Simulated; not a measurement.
# Cr (diamond type): how the settings move a single-point run

How sensitive is a single-point run of Cr (diamond type) to its settings? A reference run comes first, then one run with altered input.

Method: reference: DFT, PBEsol, PAW with the program's default frozen-core files, scalar-relativistic.

1 further run of the same task is left out (it didn't finish). Runs told in other sessions of the task aren't counted.

### Step 1. Starting point

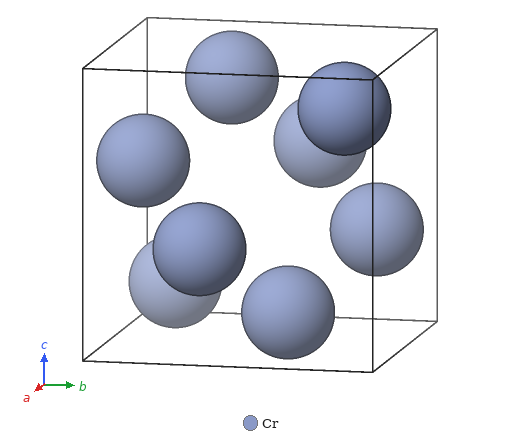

The starting structure, seen slightly off an axis (chromium light blue). The cell drawn here is the conventional one.

Coordinates:

```cif
data_structure
_symmetry_space_group_name_H-M 'Fd-3m:1'
_symmetry_Int_Tables_number 227
_cell_length_a 4.8374
_cell_length_b 4.8374
_cell_length_c 4.8374
_cell_angle_alpha 90.000
_cell_angle_beta 90.000
_cell_angle_gamma 90.000
_cell_volume 113.20
loop_
_atom_site_label
_atom_site_type_symbol
_atom_site_symmetry_multiplicity
_atom_site_Wyckoff_symbol
_atom_site_fract_x
_atom_site_fract_y
_atom_site_fract_z
_atom_site_occupancy
Cr1 Cr 8 b 0.00000 0.50000 0.00000 1
```

### Step 2. Baseline

Input file input.yaml:

```yaml
crystal:
  lattice:
    - [0.0, 2.4187014408, 2.4187014408]
    - [2.4187014408, 0.0, 2.4187014408]
    - [2.4187014408, 2.4187014408, 0.0]
  atoms:
    - { symbol: Cr, position: [-0.125, -0.125, -0.125], spin: 2.0 }
    - { symbol: Cr, position: [0.125, 0.125, 0.125], spin: 2.0 }
magnetization:
  spin_polarized: true
kpoints:
  mp_grid: { grid: [14, 14, 14] }
scf:
  occupations: { method: fermi_dirac, width: 0.08 }
hamiltonian:
  xc: pbesol
  pseudopotentials: { kind: paw }
output:
  forces: true
  stress: true
  eigenvalues: true
  populations: true
```

Launch:

```bash
$ dft run input.yaml --threads 1 --pin off --max-ram 3072MiB --backend cpu --events-out ev --progress --plain --runs-dir out
```

From the output:

```text
[...]
Basis set: ecut = 420 eV, 537 PW (Γ), exchange–correlation on 48×48×48 points (8 copies of the dense FFT grid, shifted against one another)
[...]
Magnetic group: BNS 227.128 (UNI 1630), of the structure as read, at distance tolerance 3.0e-5 Å
k-points: 104 of 2744
[...]
SCF iter   1: F=—  HF=-6696.179453 eV  |F-HF|=—  |Δ(HF+E_count)|=         —  Δρ=1.60e-1 (↑1.60e-1 ↓5.67e-2)  dr2=3.94e0  dr2_m=2.61e0  M=1.347 μB ∫|m|=1.347 μB  β_m=0.30  ethr=3.10e-3  ⟨swp⟩=3.1  Hψ=15347  notcnv=0
[...]
preconditioner: auto → Kerker (q_TF=auto, 2.723 Å⁻¹)  [metal: Δε(μ)=0.002 eV  Ē_g=5.217 eV  σ=0.080 eV  W_gap=0.01  n_scr=14 (ndim 8)  ℏωp=24.2 eV  f_vac=0.000  D(μ)=3.68/eV (n_scr^D=58)]
[...]
SCF iter   2: F=—  HF=-6693.973563 eV  |F-HF|=—  |Δ(HF+E_count)|=    2.21e0  Δρ=1.01e-1 (↑1.01e-1 ↓5.24e-2)  dr2=9.78e-1  dr2_m=1.40e0  M=1.238 μB ∫|m|=1.238 μB  β_m=0.54  ethr=3.10e-3  ⟨swp⟩=2.6  Hψ=9003  notcnv=0  defer=16
[...]
k-points: 104 of 2744 (time reversal used)
[...]
SCF iter  18: F=-6693.733871 eV  HF=-6693.733871 eV  |F-HF|=2.10e-10  |Δ(HF+E_count)|=   7.56e-9  Δρ=1.41e-6 (↑1.41e-6 ↓1.35e-6)  dr2=1.53e-9  dr2_m=6.36e-11  M=-0.000 μB ∫|m|=0.000 μB  β_m=0.98  ethr=2.16e-10  ⟨swp⟩=1.0  Hψ=10232  notcnv=0
SCF iter  19: F=-6693.733871 eV  HF=-6693.733871 eV  |F-HF|=2.18e-11  |Δ(HF+E_count)|=  2.91e-11  Δρ=4.65e-7 (↑1.86e-7 ↓4.65e-7)  dr2=6.73e-11  dr2_m=1.07e-11  M=0.000 μB ∫|m|=0.000 μB  ethr=5.47e-12  ⟨swp⟩=1.0  Hψ=9769  notcnv=0
[...]
SCF converged after 2 iterations
Magnetization: -0.0000 μB (14.0000 up, 14.0000 down)
[...]
Free energy (F): -6693.781416 eV
[...]
E sigma→0 (E₀):  -6693.759488 eV
[...]
Fermi energy:    14.876177 eV
[...]
  P = ⅓ Tr σ = 19.2241 GPa (192.241 kbar)
[...]
```

Wall time 74 s (1 thread of Arm Neoverse V1, shared host); peak memory 0.59 GiB.

### Step 3. Changing settings: dispersion d3bj

input.yaml, as its differences from that of step 2:

```diff
@@ -17,2 +17,3 @@
   pseudopotentials: { kind: paw }
+  dispersion: d3bj
 output:
```

Launch:

```bash
$ dft run input.yaml --threads 1 --pin off --max-ram 3072MiB --backend cpu --events-out ev --progress --plain --runs-dir out
```

Standard output:

```text
Engine: dft
Pseudopotentials: kind: paw
Pseudopotential: Cr, paw, valence charge 14, recommended cutoff 420 eV (normal)
Functional definition: PBEsol
  exchange = pbesol_x
  correlation = pbesol_c
Crystal: 2 atoms, lattice volume = 28.299 Å³
Basis set: ecut = 420 eV, 537 PW (Γ), exchange–correlation on 48×48×48 points (8 copies of the dense FFT grid, shifted against one another)
Bands: 20, of which v1, the nominal top of the filled ones, is band 14 counted from 1 (13 counted from 0)
Symmetry: 48 space group operations
Space group: Fd-3m (ITA 227), of the structure as read, at distance tolerance 3.0e-5 Å
Magnetic group: BNS 227.128 (UNI 1630), of the structure as read, at distance tolerance 3.0e-5 Å
k-points: 104 of 2744
Non-local potential: Cr, projectors of the file, l = 0: 3, l = 1: 2, l = 2: 3, l = 3: 1
PAW form: soft (Blöchl's): semilocal exchange-correlation on the pseudo side does not see the compensation charge
PAW frozen core: Cr, regenerated for the run's functional, and the local potential with it (the file was generated under x = pbe(κ = 0.804, μ = 0.2195149727645171), c = pbe(β = 0.06672455060314922))
PAW one-centre angular grid: Cr, 590 points (default); XC on 64 Gauss nodes
Initial density: superposition of atomic densities (chi_scale 0.1, normalization cell)
Starting moments: Σ|m| = 4 μB on 2 of 2 sites
Initial wavefunctions: pseudopotential atomic-orbital guess
Functional: x = pbesol(κ = 0.804, μ = 0.12345679012345678), c = pbesol(β = 0.046)
SCF iter   1: F=—  HF=-6697.564165 eV  |F-HF|=—  |Δ(HF+E_count)|=         —  Δρ=1.60e-1 (↑1.60e-1 ↓5.67e-2)  dr2=3.94e0  dr2_m=2.61e0  M=1.347 μB ∫|m|=1.347 μB  β_m=0.30  ethr=3.10e-3  ⟨swp⟩=3.1  Hψ=15347  notcnv=0
Mixer restart at iter 1: flushing history
preconditioner: auto → Kerker (q_TF=auto, 2.723 Å⁻¹)  [metal: Δε(μ)=0.002 eV  Ē_g=5.217 eV  σ=0.080 eV  W_gap=0.01  n_scr=14 (ndim 8)  ℏωp=24.2 eV  f_vac=0.000  D(μ)=3.68/eV (n_scr^D=58)]
spin=Collinear: Kerker preconditioning applied to the charge; magnetization (m = ρ↑ − ρ↓) channel mixes plain (no charge-response kernel on spin).
SCF iter   2: F=—  HF=-6695.358275 eV  |F-HF|=—  |Δ(HF+E_count)|=    2.21e0  Δρ=1.01e-1 (↑1.01e-1 ↓5.24e-2)  dr2=9.78e-1  dr2_m=1.40e0  M=1.238 μB ∫|m|=1.238 μB  β_m=0.54  ethr=3.10e-3  ⟨swp⟩=2.6  Hψ=9003  notcnv=0  defer=16
SCF iter   3: F=—  HF=-6694.989973 eV  |F-HF|=—  |Δ(HF+E_count)|=   3.68e-1  Δρ=3.56e-2 (↑3.26e-2 ↓3.56e-2)  dr2=1.34e-2  dr2_m=2.93e-1  M=0.649 μB ∫|m|=0.649 μB  β_m=0.77  ethr=3.10e-3  ⟨swp⟩=2.1  Hψ=6752  notcnv=0  defer=16
SCF iter   4: F=—  HF=-6695.118375 eV  |F-HF|=—  |Δ(HF+E_count)|=   1.28e-1  Δρ=5.57e-3 (↑5.57e-3 ↓4.01e-3)  dr2=2.93e-2  dr2_m=4.79e-4  M=0.065 μB ∫|m|=0.065 μB  β_m=0.86  ethr=4.78e-5  ⟨swp⟩=2.1  Hψ=9718  notcnv=0  defer=2
SCF iter   5: F=—  HF=-6695.117532 eV  |F-HF|=—  |Δ(HF+E_count)|=   8.43e-4  Δρ=3.31e-3 (↑3.31e-3 ↓1.60e-3)  dr2=1.14e-3  dr2_m=1.22e-3  M=0.050 μB ∫|m|=0.050 μB  β_m=0.93  ethr=4.78e-5  ⟨swp⟩=2.0  Hψ=7382  notcnv=0  defer=2
SCF iter   6: F=—  HF=-6695.118663 eV  |F-HF|=—  |Δ(HF+E_count)|=   1.13e-3  Δρ=8.26e-4 (↑8.26e-4 ↓4.21e-4)  dr2=2.92e-4  dr2_m=1.71e-5  M=0.006 μB ∫|m|=0.006 μB  β_m=0.96  ethr=4.06e-6  ⟨swp⟩=2.1  Hψ=5784  notcnv=0  defer=2
SCF iter   7: F=—  HF=-6695.118685 eV  |F-HF|=—  |Δ(HF+E_count)|=   2.28e-5  Δρ=2.23e-4 (↑2.23e-4 ↓1.21e-4)  dr2=5.38e-6  dr2_m=6.86e-6  M=0.003 μB ∫|m|=0.003 μB  β_m=0.98  ethr=1.04e-6  ⟨swp⟩=2.6  Hψ=6768  notcnv=0  defer=2
SCF iter   8: F=—  HF=-6695.118584 eV  |F-HF|=—  |Δ(HF+E_count)|=   1.02e-4  Δρ=5.27e-5 (↑1.45e-5 ↓5.27e-5)  dr2=9.22e-7  dr2_m=1.75e-7  M=-0.000 μB ∫|m|=0.000 μB  β_m=0.99  ethr=1.92e-8  ⟨swp⟩=2.2  Hψ=5769  notcnv=0  defer=2
SCF iter   9: F=—  HF=-6695.118583 eV  |F-HF|=—  |Δ(HF+E_count)|=   2.21e-7  Δρ=1.02e-5 (↑8.32e-6 ↓1.02e-5)  dr2=1.97e-9  dr2_m=2.17e-8  M=0.000 μB ∫|m|=0.000 μB  β_m=1.00  ethr=3.29e-9  ⟨swp⟩=2.0  Hψ=5523  notcnv=0  defer=2
[... 3 lines left out ...]
SCF 1 converged in 12 iterations: F = -6695.118583 eV  dr2 = 6.52e-12
Symmetry: 24 space group operations
k-points: 104 of 2744 (time reversal used)
Initial density: read from a saved state, or passed on in memory by an earlier SCF of this step, an earlier step, the calling program or the single point that the run made first
Starting moments: Σ|m| = 4 μB on 2 of 2 sites; this step starts from the density that it was given
Initial wavefunctions: those read from a saved state, or passed on in memory by an earlier step or the calling program
[... 2 lines left out ...]
preconditioner: auto → Kerker (q_TF=auto, 2.723 Å⁻¹)  [metal: Δε(μ)=0.017 eV  Ē_g=4.687 eV  σ=0.080 eV  W_gap=0.05  n_scr=14 (ndim 8)  ℏωp=24.2 eV  f_vac=0.000  D(μ)=3.27/eV (n_scr^D=58)]
spin=Collinear: Kerker preconditioning applied to the charge; magnetization (m = ρ↑ − ρ↓) channel mixes plain (no charge-response kernel on spin).
[... 5 lines left out ...]
SCF 2 converged in 6 iterations: F = -6695.166128 eV  dr2 = 2.84e-9
[... 2 lines left out ...]
preconditioner: auto → Kerker (q_TF=auto, 2.723 Å⁻¹)  [metal: Δε(μ)=0.008 eV  Ē_g=4.873 eV  σ=0.080 eV  W_gap=0.02  n_scr=14 (ndim 8)  ℏωp=24.2 eV  f_vac=0.000  D(μ)=2.00/eV (n_scr^D=14)]
spin=Collinear: Kerker preconditioning applied to the charge; magnetization (m = ρ↑ − ρ↓) channel mixes plain (no charge-response kernel on spin).
[... 1 line left out ...]
SCF 3 converged in 2 iterations: F = -6695.166128 eV  dr2 = 7.94e-10
Starting moments: Σ|m| = 10 μB on 2 of 2 sites
[... 1 line left out ...]
preconditioner: auto → Kerker (q_TF=auto, 2.723 Å⁻¹)  [metal: Δε(μ)=0.005 eV  Ē_g=5.915 eV  σ=0.080 eV  W_gap=0.02  n_scr=14 (ndim 8)  ℏωp=24.2 eV  f_vac=0.000  D(μ)=1.88/eV (n_scr^D=14)]
spin=Collinear: Kerker preconditioning applied to the charge; magnetization (m = ρ↑ − ρ↓) channel mixes plain (no charge-response kernel on spin).
[... 9 lines left out ...]
spin-set hold released at iteration 9 (site moments contracting): the magnetisation degrees of freedom join the quasi-Newton model from the next iteration; the mixer history was flushed
[... 2 lines left out ...]
SCF iter  12: F=—  HF=-6695.099747 eV  |F-HF|=—  |Δ(HF+E_count)|=   8.10e-2  Δρ=7.39e-3 (↑7.39e-3 ↓6.68e-3)  dr2=9.05e-4  dr2_m=1.20e-2  M=0.442 μB ∫|m|=0.442 μB  β_m=0.81  ethr=1.60e-5  ⟨swp⟩=2.1  Hψ=8499  notcnv=0  defer=17
SCF iter  13: F=—  HF=-6695.118174 eV  |F-HF|=—  |Δ(HF+E_count)|=   1.84e-2  Δρ=1.96e-3 (↑1.96e-3 ↓1.72e-3)  dr2=1.87e-3  dr2_m=3.09e-4  M=0.070 μB ∫|m|=0.070 μB  β_m=0.86  ethr=3.23e-6  ⟨swp⟩=2.1  Hψ=8204  notcnv=0  defer=12
SCF iter  14: F=—  HF=-6695.118516 eV  |F-HF|=—  |Δ(HF+E_count)|=   3.41e-4  Δρ=6.17e-4 (↑6.17e-4 ↓5.86e-4)  dr2=2.52e-5  dr2_m=8.23e-5  M=-0.024 μB ∫|m|=0.024 μB  β_m=0.89  ethr=3.23e-6  ⟨swp⟩=2.0  Hψ=6779  notcnv=0  defer=12
SCF iter  15: F=—  HF=-6695.118574 eV  |F-HF|=—  |Δ(HF+E_count)|=   5.86e-5  Δρ=1.88e-4 (↑1.36e-4 ↓1.88e-4)  dr2=1.93e-6  dr2_m=6.10e-6  M=0.010 μB ∫|m|=0.010 μB  β_m=0.95  ethr=9.01e-8  ⟨swp⟩=2.5  Hψ=7405  notcnv=0  defer=10
SCF iter  16: F=—  HF=-6695.118583 eV  |F-HF|=—  |Δ(HF+E_count)|=   8.96e-6  Δρ=2.23e-5 (↑2.23e-5 ↓2.18e-5)  dr2=2.67e-7  dr2_m=1.68e-8  M=0.001 μB ∫|m|=0.001 μB  β_m=0.94  ethr=6.89e-9  ⟨swp⟩=2.5  Hψ=7252  notcnv=0  defer=10
iter 17 did not close the SCF: its close was put off for a magnetic moment that had not settled (scf_convergence_deferred on its scf_iter line)
SCF iter  17: F=-6695.118583 eV  HF=-6695.118583 eV  |F-HF|=3.01e-8  |Δ(HF+E_count)|=   5.07e-8  Δρ=8.60e-6 (↑8.60e-6 ↓5.31e-6)  dr2=6.04e-8  dr2_m=3.72e-9  M=0.000 μB ∫|m|=0.000 μB  β_m=0.97  ethr=3.57e-10  ⟨swp⟩=2.2  Hψ=8028  notcnv=0
iter 18 did not close the SCF: its close was put off for a magnetic moment that had not settled (scf_convergence_deferred on its scf_iter line)
SCF iter  18: F=-6695.118583 eV  HF=-6695.118583 eV  |F-HF|=2.09e-10  |Δ(HF+E_count)|=   7.56e-9  Δρ=1.41e-6 (↑1.41e-6 ↓1.35e-6)  dr2=1.53e-9  dr2_m=6.36e-11  M=-0.000 μB ∫|m|=0.000 μB  β_m=0.98  ethr=2.16e-10  ⟨swp⟩=1.0  Hψ=10232  notcnv=0
SCF iter  19: F=-6695.118583 eV  HF=-6695.118583 eV  |F-HF|=2.18e-11  |Δ(HF+E_count)|=  2.82e-11  Δρ=4.65e-7 (↑1.86e-7 ↓4.65e-7)  dr2=6.73e-11  dr2_m=1.07e-11  M=0.000 μB ∫|m|=0.000 μB  ethr=5.47e-12  ⟨swp⟩=1.0  Hψ=9769  notcnv=0
SCF 4 converged in 19 iterations: F = -6695.118583 eV  dr2 = 6.73e-11
WARN: the starting moments were not kept: 1 of 2 ended reversed and 1 kept their direction, counting a site from 0.1 of the cell's largest site moment. The largest reversed, site 0 (counted from 0, in the order of the report's site_moments_mub), started with +2.0 μB and closes at -1.3e0 μB in its sphere. The net magnetisation is 5.0e-8 μB in size, at most 0.1 of the 4 μB that the starting moments add up to as vectors. The SCF closed on another magnetic arrangement than the starting moments describe; that does not show which of the two is lower. This SCF took its magnetisation from a saved state (the deck's checkpoint.read, a session's seed or a resume), or from the single point or search that the run made first, and not from the starting moments. Where the run's atoms have moved since that state, how it is taken is a key of its own (checkpoint.density_extrapolation: follow_atoms, where typed, takes the whole of its magnetisation to them with its atoms, but for some exceptions; the density_extrapolation keyword of a session's seed is the same key). To be rid of a resumed run's state, run its deck in a fresh run directory. To be rid of the state of a single point that the run made first, give starting moments in the input or, where a deck that gives them still makes one, type scf.lower_state_search: off. To try another start, run it without that state.
SCF converged after 2 iterations
Magnetization: -0.0000 μB (14.0000 up, 14.0000 down)
Absolute magnetization: 2.8879 μB (∫|ρ↑−ρ↓|, with the PAW one-centre terms)
Spin contamination: 0.8372 ħ² per cell (⟨S²⟩ above its minimum at these occupations)
Per-site moments (μB) at R_I (Å): [(-1.2679550835222668, 0.8640459679099146), (1.2679551682758194, 0.8640459679099146)]
Free energy (F): -6695.166128 eV
Harris-Foulkes:  -6695.166128 eV  (|F-HF|=5.07e-10)
Internal energy: -6695.122272 eV  (E = F + TS)
E sigma→0 (E₀):  -6695.144200 eV
Entropy (-TS):   -0.043857 eV (-21.928 meV/atom)
Fermi energy:    14.876177 eV
--- Per-component energies (eV) ---
  E_band       = -392.994851
  E_kinetic    = 699.264980
  E_local      = -3192.992062  (includes V_loc(G=0)·N_el)
  E_nonlocal   = 177.895042
  E_hartree    = 1389.862884
  E_xc         = -276.458283
  E_vxc        = -354.235184  (∫ρ·V_xc dr)
  E_paw        = -2348.761651  (= ΣΔE_a)
  E_vpaw       = -502.654706  (= ΣTr[D̂ρ^β])
  E_aug_tail   = 0.000725  (compensation charges beyond the density's cutoff)
  E_ewald      = -3142.869193
  E_disp       = -1.384712  (pairwise vdW)
  E_core_change = 0.319999  (= ΣΔE_core)
  E_smearing   = -0.043857  (= −TS)
  E_closure    = -0.000000  (closes the sum)
  Σ components = -6695.166128   (vs F -6695.166128, Δ=0.00e0)
--- Forces (eV/Å), atoms counted from 1 ---
  atom   1  Cr    -0.00000000     0.00000000     0.00000000
  atom   2  Cr     0.00000000    -0.00000000    -0.00000000
  max |Σ_I F_I| component: 1.48e-16 eV/Å
--- Stress (GPa, compression-positive) ---
       11.235881       0.000000       0.000000
        0.000000      11.235881      -0.000000
        0.000000      -0.000000      11.235881
  P = ⅓ Tr σ = 11.2359 GPa (112.359 kbar)
--- Band table (eV; the first three rows and the last of 208) ---
  k-point 0 ↑: bands = ["-56.4819", "-54.7304", "-28.1336", "-28.1336", "-28.1336", "-26.2619", "-26.2619", "-26.2619", "8.5358", "12.7104", "12.7104", "13.4513", "13.4513", "13.4513", "16.1629", "16.1629", "16.1629", "18.6750", "18.6750", "29.9082"]
  k-point 1 ↑: bands = ["-56.4774", "-54.7355", "-28.1390", "-28.1390", "-28.1342", "-26.2621", "-26.2561", "-26.2561", "8.6489", "12.6500", "12.6500", "13.4528", "13.5466", "13.5466", "16.0610", "16.1530", "16.1530", "18.6707", "18.6707", "28.2770"]
  k-point 2 ↑: bands = ["-56.4646", "-54.7499", "-28.1541", "-28.1541", "-28.1364", "-26.2622", "-26.2401", "-26.2401", "8.9796", "12.5490", "12.5490", "13.4675", "13.7300", "13.7300", "15.7684", "16.1473", "16.1473", "18.6543", "18.6543", "26.4904"]
  k-point 103 ↓: bands = ["-56.3497", "-54.8785", "-28.3679", "-28.3600", "-27.9146", "-26.4760", "-26.0393", "-26.0300", "11.4021", "11.4082", "13.7867", "13.9575", "14.4426", "15.1111", "15.1220", "15.6424", "18.6816", "18.8938", "19.5855", "19.9054"]
--- Löwdin populations: 2 sites ---
  site symbol       q [e]    m [muB]
     0     Cr     13.9687    -1.6567
     1     Cr     13.9687     1.6567
  spilling = 0.002235 (of n_electrons = 28.000000)
```

It took 69 s on 1 thread of Arm Neoverse V1, shared host; peak memory 0.59 GiB.

The energy moves by -692.4 meV/atom, nearly all of it the dispersion term itself (-692.4 meV/atom); that offset belongs to the model and is no gain or loss of stability; the pressure goes from 19.2 to 11.2 GPa.

### Step 4. Side by side

```
               run     ending                                     energy change  pressure (GPa)  abs. moment (μB)  force (eV/Å)  cycles  time
         reference  converged                                                 0            19.2              2.89          0.00      39  74 s
1: dispersion d3bj  converged  -692.4 meV/atom (offset of the dispersion model)            11.2              2.89          0.00      39  69 s
```

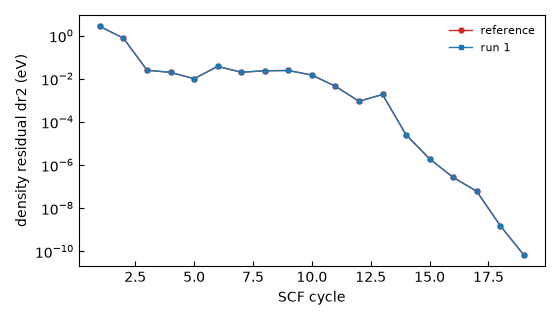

Residual by cycle in the longest SCF loop of each run; runs are numbered as in the table.

**Reading.** The energy moves by -692.4 meV/atom, nearly all of it the dispersion term itself (-692.4 meV/atom); that offset belongs to the model and is no gain or loss of stability; the pressure goes from 19.2 to 11.2 GPa. The structure is not at rest: the sound run finds 19 GPa, so these are no properties of the relaxed crystal. 
